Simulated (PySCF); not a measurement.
## Run report: C5H13AlO, NMR shielding calculation

System: C5H13AlO, SMILES [CH3][AlH2-][O+]1CCCC1.
Method: GIAO KT2/pcSseg-0 NMR shielding, non-relativistic, gas phase (PySCF 2.14.0).

The geometry comes from this level: GFN2-xTB. It belongs to a series of runs on one base structure; here: KT2/pcSseg-0; aux def2-universal-jkfit; guess atom. Figures and captions count atoms from 1; the log counts them from 0 in places.

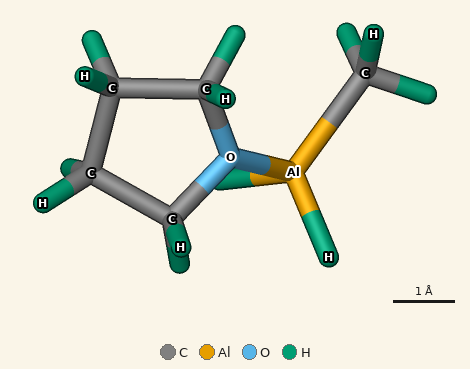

*The input geometry (stick view, seen at a tilt). Sticks mark near contacts.*

### Key numbers

| quantity | value |
| --- | --- |
| outcome | converged |
| total energy | −521.880750 hartree |
| HOMO | −5.82 eV |
| LUMO | −0.06 eV |
| dipole moment | 5.79 D |
| isotropic shielding, C | 116.3 to 204.5 ppm |
| isotropic shielding, Al | 379.6 ppm |
| isotropic shielding, O | 293.6 ppm |
| isotropic shielding, H | 27.7 to 33.7 ppm |
| hardware | 1 CPU thread, shared host |
| wall time | 11 s |
| peak memory | 0.46 GiB |

Settings chosen away from the usual ones: KT2/pcSseg-0; aux def2-universal-jkfit; guess atom.

### The input
```
{"job": {"kind": "nmr", "xc": "KT2", "basis": "pcSseg-0", "pop": false, "scf": {"aux": "def2-universal-jkfit", "guess": "atom"}}, "charge": 0, "multiplicity": 1}
C      2.964306     0.496794    -0.113591
Al     1.617992    -0.923092    -0.546514
O      0.027604    -0.350763     0.298189
C     -1.079741    -1.189378     0.030811
C     -2.058986    -0.283905    -0.712107
C     -1.768616     1.107816    -0.121553
C     -0.504992     0.888116     0.725116
H      3.214230     1.089921    -1.003057
H      2.775050     1.220942     0.688821
H      3.900965    -0.004748     0.162997
H      1.053282    -1.021101    -2.022263
H      1.659259    -2.318882     0.183062
H     -0.712624    -2.028496    -0.562350
H     -1.500883    -1.555152     0.974996
H     -1.828091    -0.298290    -1.776190
H     -3.091707    -0.594355    -0.570682
H     -2.590702     1.469354     0.493602
H     -1.587188     1.834058    -0.911004
H     -0.754227     0.823262     1.791953
H      0.259919     1.648576     0.577031
```

The first line tells a small driver script what to run in PySCF; the rest is the geometry in Å.

Launch command:
```bash
OMP_NUM_THREADS=1 python <driver script> task.json out
```

### What the program printed
```
final grid: 148976 points
cycle   1  E = -521.4580165071  dE =  1.700e+00  |g| = 1.296e+00  |ddm| = 4.350e+00
cycle   2  E = -521.0310825149  dE =  4.269e-01  |g| = 1.700e+00  |ddm| = 3.513e+00
cycle   3  E = -521.8702359277  dE = -8.392e-01  |g| = 1.892e-01  |ddm| = 2.566e+00
cycle   4  E = -521.8778366861  dE = -7.601e-03  |g| = 1.193e-01  |ddm| = 3.966e-01
cycle   5  E = -521.8806317891  dE = -2.795e-03  |g| = 1.994e-02  |ddm| = 1.333e-01
cycle   6  E = -521.8807360045  dE = -1.042e-04  |g| = 7.213e-03  |ddm| = 4.164e-02
cycle   7  E = -521.8807498539  dE = -1.385e-05  |g| = 1.278e-03  |ddm| = 1.052e-02
cycle   8  E = -521.8807503474  dE = -4.935e-07  |g| = 1.944e-04  |ddm| = 2.223e-03
cycle   9  E = -521.8807503579  dE = -1.054e-08  |g| = 7.491e-05  |ddm| = 4.315e-04
cycle  10  E = -521.8807503593  dE = -1.423e-09  |g| = 2.179e-05  |ddm| = 1.225e-04
cycle  11  E = -521.8807503594  dE = -1.212e-10  |g| = 4.260e-06  |ddm| = 3.544e-05
converged SCF energy = -521.8807503594

GIAO shielding tensors (ppm)
atom      isotropic    diamagn.    paramagn.     s11        s22        s33       span
  0 C      204.481     251.927     -47.446    195.328    200.963    217.151     21.823
  1 Al     379.636     796.741    -417.105    328.349    387.142    423.418     95.069
  2 O      293.604     396.918    -103.315    200.600    315.918    364.292    163.692
  3 C      116.312     245.544    -129.232     69.264    104.741    174.932    105.669
  4 C      167.523     249.454     -81.931    138.399    179.828    184.341     45.942
  5 C      166.825     248.747     -81.922    133.651    181.811    185.011     51.360
  6 C      121.733     243.831    -122.097     73.540    111.012    180.648    107.108
  7 H       33.352      30.368       2.985     29.173     30.502     40.382     11.209
  8 H       33.685      30.708       2.977     29.170     32.537     39.347     10.177
  9 H       33.456      30.072       3.384     29.151     29.883     41.334     12.183
 10 H       27.904      30.796      -2.891     23.652     28.201     31.859      8.208
 11 H       27.736      31.019      -3.283     23.468     27.177     32.562      9.094
 12 H       28.290      29.783      -1.494     22.690     28.454     33.725     11.035
 13 H       29.258      30.555      -1.297     23.388     27.998     36.389     13.001
 14 H       30.779      29.388       1.390     26.261     28.423     37.653     11.392
 15 H       31.341      31.622      -0.281     26.002     28.703     39.320     13.317
 16 H       31.190      31.489      -0.299     25.689     28.909     38.971     13.283
 17 H       30.958      29.797       1.160     26.151     28.616     38.106     11.954
 18 H       29.270      30.265      -0.995     23.250     28.326     36.234     12.985
 19 H       28.653      29.757      -1.104     22.374     29.937     33.646     11.273
```

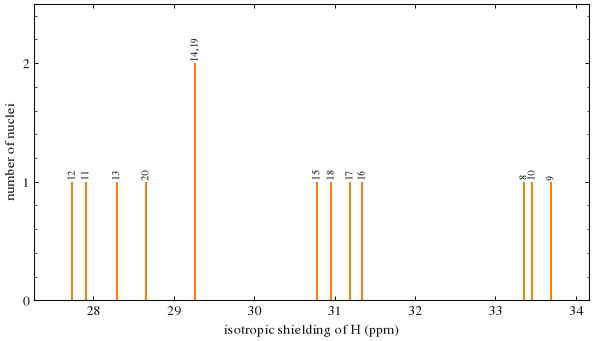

*Isotropic shieldings of the hydrogen nuclei in this fixed geometry, labelled by atom number; shielding grows to the right, so chemical shift grows to the left.*

The least shielded is H12 (27.7 ppm), the most shielded H9 (33.7 ppm).

Hardware: one thread of Arm Neoverse V2. The machine was shared with other jobs.
